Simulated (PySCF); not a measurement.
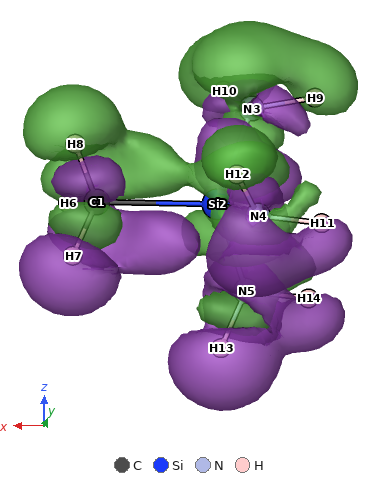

*CH₉N₃Si, SMILES `C[Si](N)(N)N`. Change of the electron density in a uniform field of 0.26 V/Å, surfaces at ±0.0015 e/Å³ (purple: gain, green: loss).*

Computed with PySCF, B3LYP/cc-pVDZ, geometry: GFN2-xTB. No frequency check shows the geometry to be a minimum. A basis without diffuse functions makes polarisabilities too small.

The field was applied in both directions; the picture shows the one opposite to the script's first.

Along which Cartesian direction does the field point?

Answer. Along +z: electrons gather on the −z side, against the field.

What dipole is induced, and what polarisability does it imply?

Answer. The induced dipole is 0.65 D (along the field); α along this axis, from the fields in both directions, is 51 bohr³ (7.5 Å³).

The PySCF run took 36 s on 1 thread of Arm Neoverse V2 (shared host), peak memory 0.57 GiB.
